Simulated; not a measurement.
Run report: SiH2OF2, geometry relaxation

- system: SiH2OF2, SMILES O[SiH](F)F
- method: PBE0/def2-SVP, RKS

The geometry comes from this level: PBE0-D4/def2-TZVP. Figures and captions count atoms from 1; the log counts them from 0 in places.

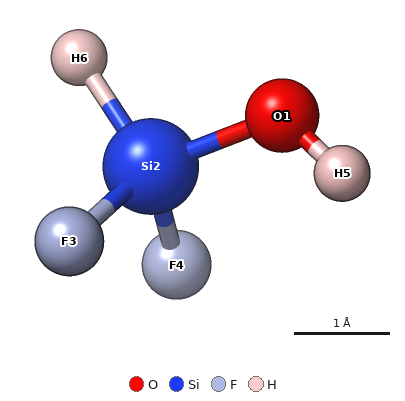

Figure 1. The input geometry (ball-and-stick view, seen at a tilt; atoms are numbered from 1 in the order of the input).

### Results in brief

- outcome: converged
- total energy: −565.071709 hartree
- basis functions: 70
- largest force: 0.009 eV/Å
- SCF solution under orbital rotations: stable
- dipole moment: 1.23 D
- hardware: 1 thread of Arm Neoverse V2, 24 GiB of memory available, shared host
- wall time: 9.6 s
- peak memory: 0.13 GiB

### Input
```yaml
basis:
  gaussian: {orbitals: def2-SVP}
crystal:
  periodic: [false, false, false]
  atoms:
    - symbol: O
      position_ang: [0.027700, 1.137900, -0.556400]
    - symbol: Si
      position_ang: [0.121400, -0.236200, 0.285200]
    - symbol: F
      position_ang: [0.731800, -1.405100, -0.592400]
    - symbol: F
      position_ang: [-1.315500, -0.739700, 0.722100]
    - symbol: H
      position_ang: [-0.477400, 1.183000, -1.369500]
    - symbol: H
      position_ang: [0.954100, -0.003800, 1.464900]
hamiltonian: {xc: {name: PBE0}}
relax: {}
```

Command:
```bash
dft run molecule.yaml --threads 1 --pin off --max-ram 3480MiB --events-out events.jsonl --progress --plain --runs-dir runs
```

### The program's output
```
The last accepted step is kept in runs//last_step.txt (removed where the run ends without a failure and the disk answers)
Functional definition: PBE0
  name "PBE0"
  parameter a = 0.25
  parameter kappa = 0.804
  parameter beta = 0.06672455060314922
  exchange = (1 - a)*pbe_x(kappa = kappa, mu = beta*pi^2/3) + a*exact_x
  correlation = pbe_c(beta = beta)
689 factors; integrals over basis functions are off by at most 3.4e-4 eV
mean field evaluation 1: about -15371.3889 eV, gradient 5.6e1 eV
mean field evaluation 2: about -15366.4980 eV, gradient 7.8e1 eV
mean field evaluation 4: about -15376.3398 eV, gradient 2.5e0 eV
mean field evaluation 8: about -15376.3512 eV, gradient 4.0e-2 eV
mean field -15376.35121316 eV, -565.0704846185 hartree, gradient 2.0e-5 eV, S^2 0.000000; 0 other end points of the search recorded, 0 dependent functions left out
the calculation of the forces begins
reference -15376.35123238 eV, -565.0704853248 hartree; 21, 21 occupied and 49, 49 virtual orbitals, 689 factors
relax step   1: F+E_penalty+E_count = -15376.35121316 eV  Δ(F+E_penalty+E_count) = +0.000e0 eV  max|allowed force component| = 9.579e-1 eV/Å  Δτ_max = 0.0000 Å  (23 SCF iters, accepted)
these checks for a lower state are left out or cut short: starts, cluster_reference, orbital_swaps, neighbouring_geometries, increment
689 factors; integrals over basis functions are off by at most 3.5e-4 eV
mean field evaluation 16: about -15376.3720 eV, gradient 2.4e-3 eV
mean field -15376.37431084 eV, -565.0713334425 hartree, gradient 2.4e-5 eV, S^2 0.000000; 0 other end points of the search recorded, 0 dependent functions left out
the calculation of the forces begins
reference -15376.37433000 eV, -565.0713341465 hartree; 21, 21 occupied and 49, 49 virtual orbitals, 689 factors
relax step   2: F+E_penalty+E_count = -15376.37431084 eV  Δ(F+E_penalty+E_count) = -2.310e-2 eV  max|allowed force component| = 5.222e-1 eV/Å  Δτ_max = 0.0102 Å  (23 SCF iters, accepted)
these checks for a lower state are left out or cut short: starts, cluster_reference, orbital_swaps, neighbouring_geometries, increment
689 factors; integrals over basis functions are off by at most 3.6e-4 eV
mean field -15376.38417877 eV, -565.0716960822 hartree, gradient 2.4e-5 eV, S^2 0.000000; 0 other end points of the search recorded, 0 dependent functions left out
the calculation of the forces begins
reference -15376.38419783 eV, -565.0716967827 hartree; 21, 21 occupied and 49, 49 virtual orbitals, 689 factors
relax step   3: F+E_penalty+E_count = -15376.38417877 eV  Δ(F+E_penalty+E_count) = -9.868e-3 eV  max|allowed force component| = 4.104e-2 eV/Å  Δτ_max = 0.0116 Å  (23 SCF iters, accepted)
these checks for a lower state are left out or cut short: starts, cluster_reference, orbital_swaps, neighbouring_geometries, increment
689 factors; integrals over basis functions are off by at most 3.6e-4 eV
mean field -15376.38429611 eV, -565.0717003945 hartree, gradient 5.5e-5 eV, S^2 0.000000; 0 other end points of the search recorded, 0 dependent functions left out
the calculation of the forces begins
reference -15376.38431516 eV, -565.0717010945 hartree; 21, 21 occupied and 49, 49 virtual orbitals, 689 factors
relax step   4: F+E_penalty+E_count = -15376.38429611 eV  Δ(F+E_penalty+E_count) = -1.173e-4 eV  max|allowed force component| = 3.141e-2 eV/Å  Δτ_max = 0.0019 Å  (18 SCF iters, accepted)
these checks for a lower state are left out or cut short: starts, cluster_reference, orbital_swaps, neighbouring_geometries, increment
689 factors; integrals over basis functions are off by at most 3.6e-4 eV
mean field evaluation 32: about -15376.3845 eV, gradient 2.2e-5 eV
mean field -15376.38449808 eV, -565.0717078168 hartree, gradient 2.5e-5 eV, S^2 0.000000; 0 other end points of the search recorded, 0 dependent functions left out
the calculation of the forces begins
reference -15376.38451710 eV, -565.0717085157 hartree; 21, 21 occupied and 49, 49 virtual orbitals, 689 factors
relax step   5: F+E_penalty+E_count = -15376.38449808 eV  Δ(F+E_penalty+E_count) = -2.020e-4 eV  max|allowed force component| = 7.120e-3 eV/Å  Δτ_max = 0.0099 Å  (24 SCF iters, accepted)
```

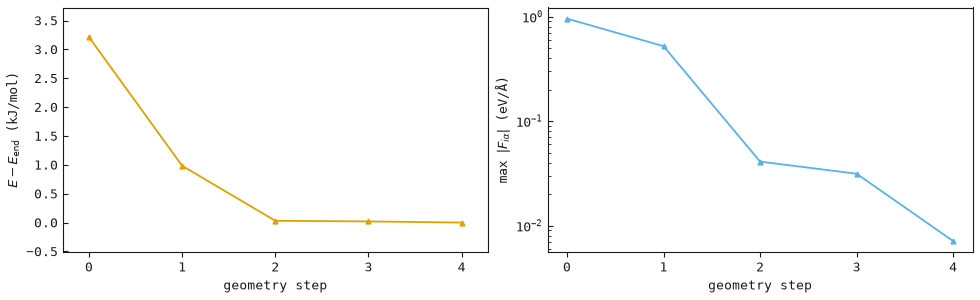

Figure 2. Progress of the relaxation, step by step (the first geometry is step 0 here and step 1 in the log).

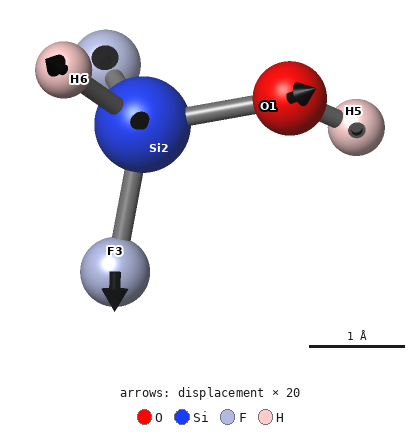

Figure 3. The starting structure with the displacements as black arrows, magnified 20 times (ball-and-stick view, seen at a tilt). The two geometries are laid on each other by the best rigid fit. The largest moves after the best rigid fit, 0.021 Å, are those of F3 and F4. Largest moves by element: F 0.021 Å, O 0.018 Å, H 0.016 Å, Si 0.011 Å. Among the contacts that change: Si2–F3 1.584 → 1.610 Å, O1–Si2 1.614 → 1.631 Å, Si2–H6 1.463 → 1.467 Å. After 4 geometry steps the energy has fallen by 3.21 kJ/mol. Largest force component: 0.96 eV/Å at the start, 0.0071 eV/Å at the end. (Atoms are counted from 1 in the order of the input.)

```
689 factors; integrals over basis functions are off by at most 3.6e-4 eV
mean field -15376.38449808 eV, -565.0717078168 hartree, gradient 2.5e-5 eV, S^2 0.000000; 1 other end points of the search recorded, 0 dependent functions left out
the calculation of the forces begins
reference -15376.38451710 eV, -565.0717085157 hartree; 21, 21 occupied and 49, 49 virtual orbitals, 689 factors
Total energy: -15376.38451710 eV, -565.0717085157 hartree
Atom 0 at     0.030740     1.154582    -0.560921 Å, force    -0.002795     0.000951    -0.004947 eV/Å
Atom 1 at     0.128118    -0.231550     0.293161 Å, force     0.004797     0.000527     0.007120 eV/Å
Atom 2 at     0.739333    -1.418619    -0.606988 Å, force    -0.002635     0.001009     0.000941 eV/Å
Atom 3 at    -1.336143    -0.743844     0.724986 Å, force     0.002079    -0.000451    -0.002149 eV/Å
Atom 4 at    -0.482722     1.177966    -1.374086 Å, force     0.000112     0.001036    -0.000157 eV/Å
Atom 5 at     0.962775    -0.002435     1.477748 Å, force    -0.001558    -0.003071    -0.000809 eV/Å
Dipole moment:    -0.025263     0.208256    -0.145297 e Å
```

### Trajectory as extended XYZ (Å, eV, eV/Å), 5 frames, from step=1 to step=5
```
6
Properties=species:S:1:pos:R:3:forces:R:3 step=1 energy=-15376.35121
O     0.0277    1.1379   -0.5564    0.0288   0.5318  -0.2250
Si    0.1214   -0.2362    0.2852    0.5621   0.5274   0.6097
F     0.7318   -1.4051   -0.5924    0.3853  -0.7684  -0.5986
F    -1.3155   -0.7397    0.7221   -0.9579  -0.3322   0.2636
H    -0.4774    1.1830   -1.3695   -0.0868   0.0200  -0.1453
H     0.9541   -0.0038    1.4649    0.0686   0.0214   0.0956
6
Properties=species:S:1:pos:R:3:forces:R:3 step=2 energy=-15376.37431
O     0.0275    1.1434   -0.5595   -0.0002   0.2870  -0.1465
Si    0.1236   -0.2359    0.2885    0.3324   0.3263   0.3534
F     0.7359   -1.4129   -0.5976    0.2049  -0.4211  -0.3273
F    -1.3246   -0.7432    0.7252   -0.5222  -0.1849   0.1395
H    -0.4792    1.1874   -1.3745   -0.0240  -0.0105  -0.0317
H     0.9589   -0.0026    1.4717    0.0092   0.0031   0.0126
6
Properties=species:S:1:pos:R:3:forces:R:3 step=3 energy=-15376.38418
O     0.0280    1.1500   -0.5623    0.0135   0.0410  -0.0003
Si    0.1270   -0.2341    0.2929    0.0190   0.0304   0.0143
F     0.7405   -1.4211   -0.6043    0.0041  -0.0235  -0.0151
F    -1.3352   -0.7465    0.7283   -0.0242  -0.0144   0.0029
H    -0.4807    1.1890   -1.3775   -0.0052  -0.0296   0.0074
H     0.9626   -0.0012    1.4768   -0.0072  -0.0040  -0.0092
6
Properties=species:S:1:pos:R:3:forces:R:3 step=4 energy=-15376.38430
O     0.0284    1.1509   -0.5622    0.0155   0.0314   0.0077
Si    0.1275   -0.2333    0.2932   -0.0051  -0.0029  -0.0064
F     0.7404   -1.4211   -0.6049   -0.0051   0.0005   0.0022
F    -1.3357   -0.7463    0.7278    0.0036  -0.0024  -0.0035
H    -0.4811    1.1873   -1.3770   -0.0073  -0.0251   0.0017
H     0.9626   -0.0014    1.4770   -0.0016  -0.0014  -0.0017
6
Properties=species:S:1:pos:R:3:forces:R:3 step=5 energy=-15376.38450
O     0.0307    1.1546   -0.5609   -0.0028   0.0010  -0.0049
Si    0.1281   -0.2316    0.2932    0.0048   0.0005   0.0071
F     0.7393   -1.4186   -0.6070   -0.0026   0.0010   0.0009
F    -1.3361   -0.7438    0.7250    0.0021  -0.0005  -0.0021
H    -0.4827    1.1780   -1.3741    0.0001   0.0010  -0.0002
H     0.9628   -0.0024    1.4777   -0.0016  -0.0031  -0.0008
```

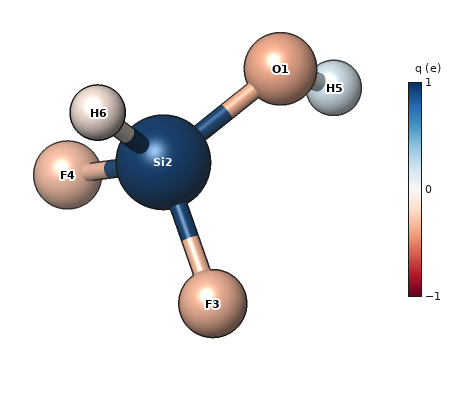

Figure 4. Mulliken charges, as the colour of each atom (ball-and-stick view, seen at a tilt; atoms are numbered from 1 in the order of the input). By element: O −0.40, Si +0.98, F −0.34 and H −0.11 to +0.21 e.
